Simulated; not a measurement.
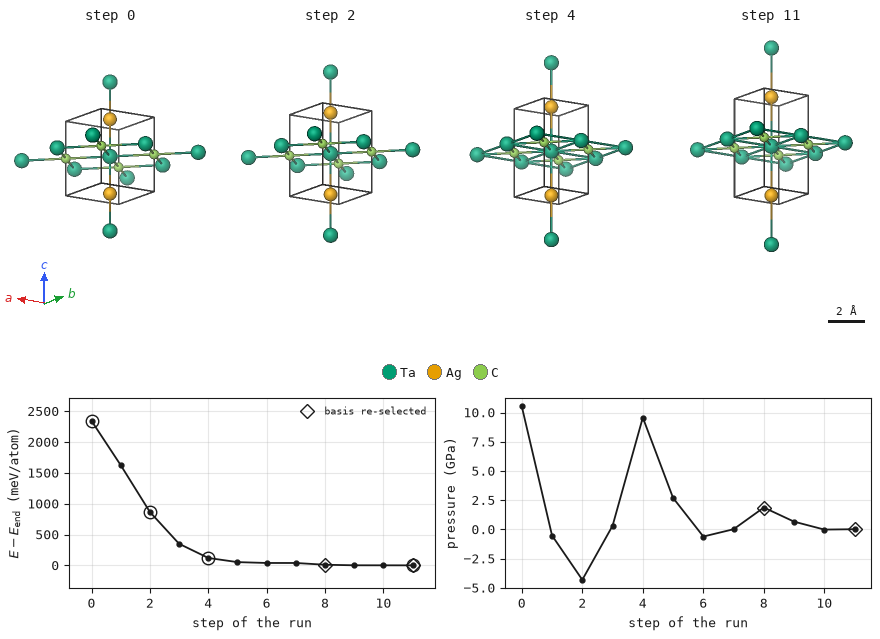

Frames of a relaxation of a crystal of TaAgC (a generated structure, set up in P4/mmm) (coarse preliminary run), marked on the history of the run. Style: ball-and-stick. Shown: the cell of the calculation, from a free direction.

All numbers below come from an electronic-structure code, DFT PBE, scalar-relativistic, plane waves, PAW.

Input file:
```yaml
crystal:
  lattice:
    - [3.60552855, 0.0, 0.0]
    - [0.0, 3.60552855, 0.0]
    - [0.0, 0.0, 4.35087632]
  atoms:
    - { symbol: Ta, position: [0.5, 0.5, 0.5] }
    - { symbol: Ag, position: [0.5, 0.5, 0.0] }
    - { symbol: C, position: [0.0, 0.0, 0.5] }
basis:
  ecutwfc: 420
kpoints:
  mp_grid: { grid: [6, 6, 4] }
hamiltonian:
  xc: pbe
scf:
  occupations: { method: gaussian, width: 0.1 }
  lower_state_search: "off"
output:
  forces: true
  stress: true
  eigenvalues: true
relax:
  adjacent_minimum: "off"
  f_tol: 0.04
  max_steps: 70
  cell: { stress_tol: 0.4 }
```

Command:
```bash
dft run input.yaml --threads 1 --pin off --max-ram 2560MiB --backend cpu --events-out ev --progress --plain --runs-dir out
```

**What happens along the run?**

The atoms keep their places relative to the cell (all moves are under 0.005 Å). The volume changes by −7.6 %, with a = b 3.606 → 3.015 Å (−16.4 %), c 4.351 → 5.747 Å (+32.1 %). Near-neighbour distances that change, for instance: Ta1–Ag2 2.175 → 2.873 Å, Ta1–Ta1 3.606 → 3.015 Å, Ag2–Ag2 3.606 → 3.015 Å, Ta1–C3 2.549 → 2.132 Å. The space group stays P4/mmm (No. 123). Over 9 accepted moves (11 points after the start) the energy falls by 2343 meV per atom. All forces vanish by symmetry, so only the cell relaxes. Pressure: 10.52 GPa at the start and 0.02 GPa at the end. The SCF was repeated twice at an unchanged geometry on a basis and grid sized afresh for the cell, which shifted the energy by 28.7 meV per atom at most. The run took 21 s on 1 thread of Intel(R) Xeon(R) 6975P-C (Granite Rapids), on a shared host, peak memory 0.38 GiB. From step 0 to 2: volume −5.1 %, energy −1478 meV per atom. From step 2 to 4: volume −11.8 %, energy −746 meV per atom. From step 4 to 11: volume +10.3 %, energy −120 meV per atom.

| step | E − E(0), meV/atom | pressure, GPa | volume, Å³/atom | note |
| --- | --- | --- | --- | --- |
| 0 | 0.00 | 10.52 | 18.854 |  |
| 1 | -718.19 | -0.53 | 18.933 |  |
| 2 | -1477.68 | -4.31 | 17.891 |  |
| 3 | -1993.57 | 0.31 | 16.648 |  |
| 4 | -2223.38 | 9.57 | 15.785 |  |
| 5 | -2290.84 | 2.69 | 16.513 |  |
| 6 | -2304.64 | -0.61 | 16.971 |  |
| 7 | -2304.83 | 0.01 | 16.911 |  |
| 8 | -2333.56 | 1.87 | 16.911 | same geometry, new basis |
| 9 | -2342.23 | 0.66 | 17.255 |  |
| 10 | -2342.69 | -0.02 | 17.413 |  |
| 11 | -2343.25 | 0.02 | 17.413 | same geometry, new basis |
